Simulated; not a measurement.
**Run report: CH₈OSn, geometry relaxation (part 1 of 2)**

The run: geometry relaxation of CH₈OSn. Method and program: RHF/def2-SVP.

The run did not end well. The input holds or restrains some coordinates. It belongs to a series of runs on one base structure; here: pulled along the bonds that form and break, towards end B.

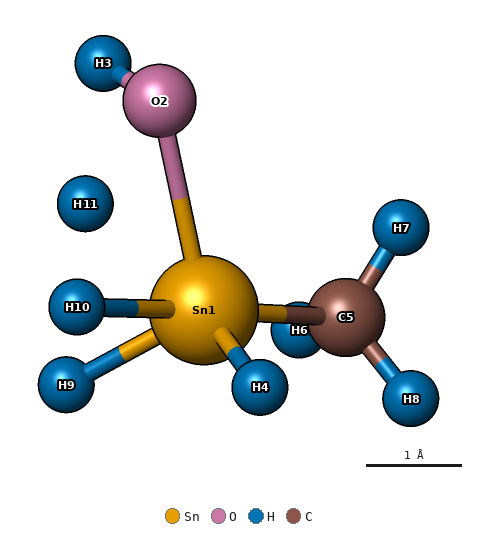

Fig. 1: The input geometry (ball-and-stick view, seen at a tilt; atoms are numbered from 1 in the order of the input). Sticks mark near contacts.

### Outcome

| quantity | value |
| --- | --- |
| outcome | not converged |
| hardware | 2 threads of Arm Neoverse V2, 24 GiB of memory available, shared host |
| wall time | 26 s (CPU time 48 s) |
| peak memory | 0.18 GiB |

### What went wrong

The run did not converge: “geometry relaxation did not converge after 25 steps: max|allowed force component| = 1.62e0 eV/Å without the restraints, 5.60e-1 eV/Å with the forces of `relax.restrain` added, the figure compared with `relax.f_tol` (threshold 1.5e-1). Raise `relax.max_steps` over both its present limit and 25, loosen `relax.f_tol`, or start from a geometry closer to equilibrium …” Its last values are not results.

### Input
```yaml
crystal:
  periodic: [false, false, false]
  atoms:
    - { symbol: Sn, position_ang: [0.0, 0.0, 0.0] }
    - { symbol: O, position_ang: [0.0, 0.0, 2.31] }
    - { symbol: H, position_ang: [-0.9095, -0.2814, 2.6471] }
    - { symbol: H, position_ang: [1.6408, 0.0, -0.5794] }
    - { symbol: C, position_ang: [-1.0126, 1.7544, -0.716] }
    - { symbol: H, position_ang: [-2.0653, 1.5008, -0.9603] }
    - { symbol: H, position_ang: [-0.9943, 2.5391, 0.069] }
    - { symbol: H, position_ang: [-0.5023, 2.131, -1.6269] }
    - { symbol: H, position_ang: [-0.8195, -1.4198, -0.5794] }
    - { symbol: H, position_ang: [1.0647, -1.6168, 0.6433] }
    - { symbol: H, position_ang: [0.8094, -1.2292, 1.6366] }
basis:
  gaussian: { orbitals: def2-SVP }
hamiltonian:
  xc: hf
relax:
  f_tol: 0.15
  max_steps: 25
  restrain:
    - { distance: [0, 9], at: 1.74, k: 30.0 }
    - { distance: [10, 1], at: 1.01, k: 30.0 }
    - { distance: [0, 1], at: 3.16, k: 30.0 }
    - { distance: [10, 9], at: 1.86, k: 30.0 }
output:
  orbitals: {}
```

Run as:
```bash
dft run input.yaml --threads 2 --pin off --max-ram 3072MiB --backend cpu --events-out ev --progress --plain --runs-dir out
```

### Log
```
The last accepted step is kept in [file] (removed where the run ends without a failure and the disk answers)
Engine: dft, aarch64-unknown-linux-gnu
Functional definition: HF
  exchange = exact_x
  correlation = 0
1109 factors; integrals over basis functions are off by at most 3.7e-4 eV
mean field evaluation 1: about -8989.1143 eV, gradient 4.0e1 eV
mean field evaluation 2: about -8989.2118 eV, gradient 4.0e1 eV
mean field evaluation 4: about -8992.8199 eV, gradient 3.8e0 eV
mean field evaluation 8: about -8992.8772 eV, gradient 5.7e-4 eV
mean field -8992.87724666 eV, -330.4821432237 hartree, gradient 2.9e-5 eV, S^2 0.000000; 0 other end points of the search recorded, 0 dependent functions left out
the calculation of the forces begins
reference -8992.87724666 eV, -330.4821432237 hartree; 22, 22 occupied and 72, 72 virtual orbitals, 1109 factors
relax step   1: F+E_penalty+E_count = -8992.87724666 eV  Δ(F+E_penalty+E_count) = +0.000e0 eV  max|allowed force component| = 4.651e0 eV/Å  E_restraint = 26.48785763 eV  max|allowed force component, restraints' pulls added| = 2.518e1 eV/Å  Δτ_max = 0.0000 Å  (34 SCF iters, accepted)
  distance Sn 0 - H 9 = 2.0400 Å
  distance H 10 - O 1 = 1.6185 Å
  distance Sn 0 - O 1 = 2.3100 Å
  distance H 10 - H 9 = 1.0964 Å
these checks for a lower state are left out or cut short: starts, cluster_reference, orbital_swaps, neighbouring_geometries, increment
1109 factors; integrals over basis functions are off by at most 6.1e-4 eV
mean field evaluation 16: about -8991.9114 eV, gradient 6.5e-4 eV
mean field -8991.91139673 eV, -330.4466488936 hartree, gradient 6.6e-5 eV, S^2 0.000000; 0 other end points of the search recorded, 0 dependent functions left out
[... from here on the field's lines of each further geometry are left out, up to the last ...]
relax step   2: F+E_penalty+E_count = -8991.91139673 eV  Δ(F+E_penalty+E_count) = +9.658e-1 eV  max|allowed force component| = 3.305e0 eV/Å  E_restraint = 12.30258196 eV  max|allowed force component, restraints' pulls added| = 1.841e1 eV/Å  Δτ_max = 0.1950 Å  (40 SCF iters, accepted)
relax step   3: F+E_penalty+E_count = -8992.40450679 eV  Δ(F+E_penalty+E_count) = -4.931e-1 eV  max|allowed force component| = 3.051e0 eV/Å  E_restraint = 4.30857735 eV  max|allowed force component, restraints' pulls added| = 1.149e1 eV/Å  Δτ_max = 0.1949 Å  (39 SCF iters, accepted)
relax step   4: F+E_penalty+E_count = -8993.42285160 eV  Δ(F+E_penalty+E_count) = -1.018e0 eV  max|allowed force component| = 1.846e0 eV/Å  E_restraint = 0.69595321 eV  max|allowed force component, restraints' pulls added| = 5.239e0 eV/Å  Δτ_max = 0.1947 Å  (32 SCF iters, accepted)
relax step   5: F+E_penalty+E_count = -8994.33657588 eV  Δ(F+E_penalty+E_count) = -9.137e-1 eV  max|allowed force component| = 1.347e0 eV/Å  E_restraint = 0.09229791 eV  max|allowed force component, restraints' pulls added| = 1.929e0 eV/Å  Δτ_max = 0.1948 Å  (30 SCF iters, accepted)
relax step   6: F+E_penalty+E_count = -8995.00074024 eV  Δ(F+E_penalty+E_count) = -6.642e-1 eV  max|allowed force component| = 9.202e-1 eV/Å  E_restraint = 0.02832628 eV  max|allowed force component, restraints' pulls added| = 8.807e-1 eV/Å  Δτ_max = 0.1949 Å  (30 SCF iters, accepted)
relax step   7: F+E_penalty+E_count = -8995.44232441 eV  Δ(F+E_penalty+E_count) = -4.416e-1 eV  max|allowed force component| = 2.155e0 eV/Å  E_restraint = 0.00763932 eV  max|allowed force component, restraints' pulls added| = 1.653e0 eV/Å  Δτ_max = 0.1949 Å  (30 SCF iters, accepted)
relax step   8: F+E_penalty+E_count = -8995.75980275 eV  Δ(F+E_penalty+E_count) = -3.175e-1 eV  max|allowed force component| = 1.938e0 eV/Å  E_restraint = 0.02019768 eV  max|allowed force component, restraints' pulls added| = 1.236e0 eV/Å  Δτ_max = 0.1935 Å  (29 SCF iters, accepted)
relax step   9: F+E_penalty+E_count = -8995.90411263 eV  Δ(F+E_penalty+E_count) = -1.443e-1 eV  max|allowed force component| = 1.808e0 eV/Å  E_restraint = 0.03915919 eV  max|allowed force component, restraints' pulls added| = 1.493e0 eV/Å  Δτ_max = 0.1906 Å  (30 SCF iters, accepted)
relax step  10: F+E_penalty+E_count = -8996.02465372 eV  Δ(F+E_penalty+E_count) = -1.205e-1 eV  max|allowed force component| = 1.259e0 eV/Å  E_restraint = 0.03763852 eV  max|allowed force component, restraints' pulls added| = 4.839e-1 eV/Å  Δτ_max = 0.1999 Å  (30 SCF iters, accepted)
relax step  11: F+E_penalty+E_count = -8996.04386078 eV  Δ(F+E_penalty+E_count) = -1.921e-2 eV  max|allowed force component| = 1.821e0 eV/Å  E_restraint = 0.03267428 eV  max|allowed force component, restraints' pulls added| = 1.181e0 eV/Å  Δτ_max = 0.1922 Å  (30 SCF iters, accepted)
relax step  12: F+E_penalty+E_count = -8996.11292829 eV  Δ(F+E_penalty+E_count) = -6.907e-2 eV  max|allowed force component| = 1.078e0 eV/Å  E_restraint = 0.03029887 eV  max|allowed force component, restraints' pulls added| = 3.211e-1 eV/Å  Δτ_max = 0.1998 Å  (29 SCF iters, accepted)
relax step  13: F+E_penalty+E_count = -8996.16161880 eV  Δ(F+E_penalty+E_count) = -4.869e-2 eV  max|allowed force component| = 1.178e0 eV/Å  E_restraint = 0.02955668 eV  max|allowed force component, restraints' pulls added| = 1.575e-1 eV/Å  Δτ_max = 0.1989 Å  (30 SCF iters, accepted)
relax step  14: F+E_penalty+E_count = -8996.16264088 eV  Δ(F+E_penalty+E_count) = -1.022e-3 eV  max|allowed force component| = 1.603e0 eV/Å  E_restraint = 0.03733175 eV  max|allowed force component, restraints' pulls added| = 1.132e0 eV/Å  Δτ_max = 0.1952 Å  (30 SCF iters, rejected (line search))
relax step  15: F+E_penalty+E_count = -8996.18055017 eV  Δ(F+E_penalty+E_count) = -1.893e-2 eV  max|allowed force component| = 1.254e0 eV/Å  E_restraint = 0.02809503 eV  max|allowed force component, restraints' pulls added| = 9.552e-2 eV/Å  Δτ_max = 0.0976 Å  (30 SCF iters, accepted)
relax step  16: F+E_penalty+E_count = -8996.19241600 eV  Δ(F+E_penalty+E_count) = -1.187e-2 eV  max|allowed force component| = 1.243e0 eV/Å  E_restraint = 0.02919800 eV  max|allowed force component, restraints' pulls added| = 1.675e-1 eV/Å  Δτ_max = 0.0975 Å  (31 SCF iters, accepted)
relax step  17: F+E_penalty+E_count = -8996.19244327 eV  Δ(F+E_penalty+E_count) = -2.728e-5 eV  max|allowed force component| = 1.598e0 eV/Å  E_restraint = 0.02709892 eV  max|allowed force component, restraints' pulls added| = 4.952e-1 eV/Å  Δτ_max = 0.1463 Å  (30 SCF iters, accepted)
relax step  18: F+E_penalty+E_count = -8996.22365439 eV  Δ(F+E_penalty+E_count) = -3.121e-2 eV  max|allowed force component| = 1.323e0 eV/Å  E_restraint = 0.02841184 eV  max|allowed force component, restraints' pulls added| = 1.164e-1 eV/Å  Δτ_max = 0.2000 Å  (30 SCF iters, accepted)
relax step  19: F+E_penalty+E_count = -8996.21115969 eV  Δ(F+E_penalty+E_count) = +1.249e-2 eV  max|allowed force component| = 1.437e0 eV/Å  E_restraint = 0.02792865 eV  max|allowed force component, restraints' pulls added| = 1.113e0 eV/Å  Δτ_max = 0.1916 Å  (30 SCF iters, rejected (line search))
relax step  20: F+E_penalty+E_count = -8996.22503771 eV  Δ(F+E_penalty+E_count) = -1.383e-3 eV  max|allowed force component| = 1.372e0 eV/Å  E_restraint = 0.02599645 eV  max|allowed force component, restraints' pulls added| = 3.323e-1 eV/Å  Δτ_max = 0.0915 Å  (30 SCF iters, accepted)
relax step  21: F+E_penalty+E_count = -8996.22897766 eV  Δ(F+E_penalty+E_count) = -3.940e-3 eV  max|allowed force component| = 1.431e0 eV/Å  E_restraint = 0.02721571 eV  max|allowed force component, restraints' pulls added| = 4.334e-1 eV/Å  Δτ_max = 0.0975 Å  (30 SCF iters, accepted)
relax step  22: F+E_penalty+E_count = -8996.24097926 eV  Δ(F+E_penalty+E_count) = -1.200e-2 eV  max|allowed force component| = 1.351e0 eV/Å  E_restraint = 0.02706432 eV  max|allowed force component, restraints' pulls added| = 1.254e-1 eV/Å  Δτ_max = 0.1499 Å  (30 SCF iters, accepted)
relax step  23: F+E_penalty+E_count = -8996.22107164 eV  Δ(F+E_penalty+E_count) = +1.991e-2 eV  max|allowed force component| = 1.401e0 eV/Å  E_restraint = 0.02590661 eV  max|allowed force component, restraints' pulls added| = 1.131e0 eV/Å  Δτ_max = 0.1951 Å  (30 SCF iters, rejected (line search))
the calculation of the forces begins
reference -8996.23876510 eV, -330.6056767479 hartree; 22, 22 occupied and 72, 72 virtual orbitals, 1109 factors
relax step  24: F+E_penalty+E_count = -8996.23876510 eV  Δ(F+E_penalty+E_count) = +2.214e-3 eV  max|allowed force component| = 1.573e0 eV/Å  E_restraint = 0.02277749 eV  max|allowed force component, restraints' pulls added| = 2.954e-1 eV/Å  Δτ_max = 0.0970 Å  (30 SCF iters, accepted)
  distance Sn 0 - H 9 = 1.7348 Å
  distance H 10 - O 1 = 0.9730 Å
  distance Sn 0 - O 1 = 3.1648 Å
  distance H 10 - H 9 = 1.8699 Å
these checks for a lower state are left out or cut short: starts, cluster_reference, orbital_swaps, neighbouring_geometries, increment
1109 factors; integrals over basis functions are off by at most 1.2e-3 eV
mean field -8996.23717798 eV, -330.6056184220 hartree, gradient 1.4e-5 eV, S^2 0.000000; 0 other end points of the search recorded, 0 dependent functions left out
the calculation of the forces begins
reference -8996.23717798 eV, -330.6056184220 hartree; 22, 22 occupied and 72, 72 virtual orbitals, 1109 factors
relax step  25: F+E_penalty+E_count = -8996.23717798 eV  Δ(F+E_penalty+E_count) = +1.587e-3 eV  max|allowed force component| = 1.616e0 eV/Å  E_restraint = 0.02021451 eV  max|allowed force component, restraints' pulls added| = 5.603e-1 eV/Å  Δτ_max = 0.0979 Å  (30 SCF iters, accepted)
```

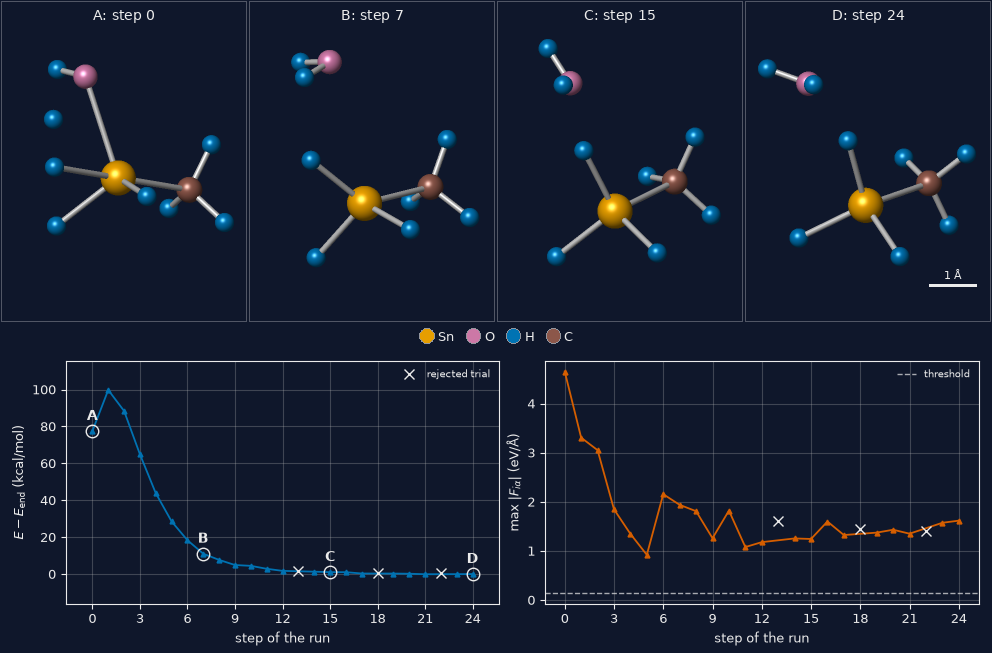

Fig. 2: Frames of the restrained relaxation (ball-and-stick view, seen at a tilt) above the curves, on which the letters mark them (the first geometry is step 0 here and step 1 in the log).

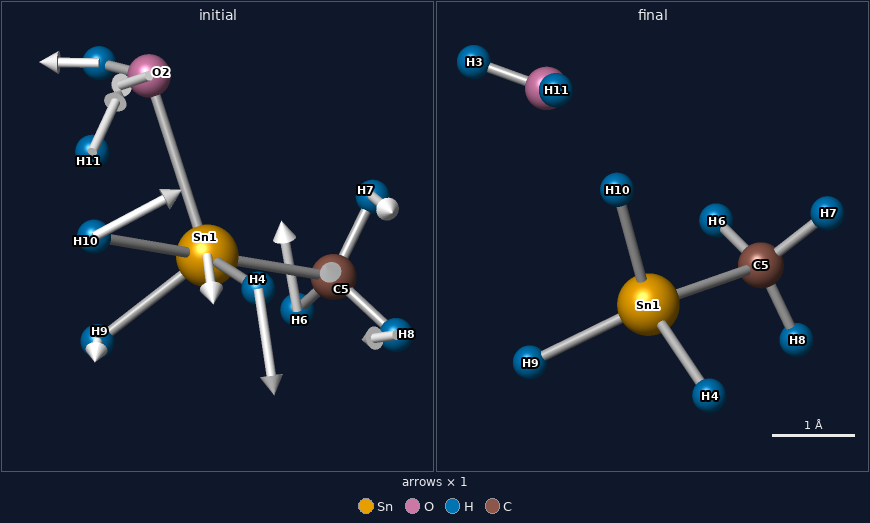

Fig. 3: Before (left) and after (right) the restrained relaxation, at one scale (ball-and-stick view, seen at a tilt). The white arrows give the displacements, at true length. The relaxation stopped without meeting its thresholds, so the last structure isn't shown to be converged. The energy falls by 77.5 kcal/mol in 24 geometry steps. The largest force component goes from 4.7 to 1.6 eV/Å. The line search rejected the trial steps at points 13, 18, 22 (counted from 0) and went back. The largest move after the best rigid fit is that of H4, 1.32 Å. Largest moves by element: H 1.32 Å, O 0.91 Å, Sn 0.75 Å, C 0.37 Å. Among the contacts that change: Sn1–O2 2.310 → 3.165 Å, O2–H11 1.618 → 0.975 Å, Sn1–H10 2.040 → 1.735 Å, O2–H3 1.010 → 0.956 Å. New bonds form: O2–H11 (1.62 → 0.98 Å). Bonds break: Sn1–O2 (2.31 → 3.16 Å). Among the angles that change: C5–Sn1–H10 176.6° → 111.3°, H4–Sn1–H10 67.2° → 106.0°, H9–Sn1–H10 72.8° → 109.4°. (Atoms are counted from 1 in the order of the input.)
